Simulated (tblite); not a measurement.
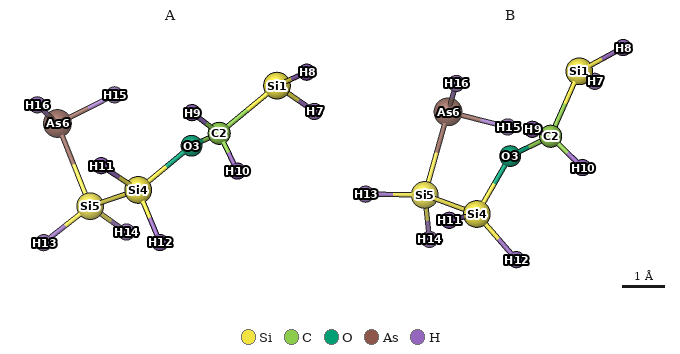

Two geometries of CH10AsOSi3 (multiplicity 2), drawn at one scale. One is the start of a relaxation, the other its converged end. Style: ball-and-stick. Shown at a tilt.

Level of theory: GFN2-xTB geometry optimisation, gas phase in tblite 0.8.0. 

### Which geometry has the lower energy?

Structure B is the relaxed one. After 240 geometry steps the energy has fallen by 14.9 kcal/mol. H16 moves most after the best rigid fit: 2.00 Å. By element the largest moves are H 2.00 Å, As 1.27 Å, Si 1.00 Å, O 0.76 Å, C 0.30 Å. Near-neighbour distances that change, for instance: O3–Si4 1.722 → 1.628 Å, As6–H16 1.579 → 1.496 Å, Si4–Si5 2.226 → 2.305 Å, As6–H15 1.568 → 1.499 Å. Among the angles between lasting bonds that change: C2–O3–Si4 109.5° → 129.4°, O3–Si4–Si5 109.9° → 94.9°, Si5–Si4–H11 108.5° → 119.1°. Among other motions, groups turn about Si4–Si5 by about 65°. Cost: 2.1 s on 1 thread of Arm Neoverse V1, with other jobs on the host.
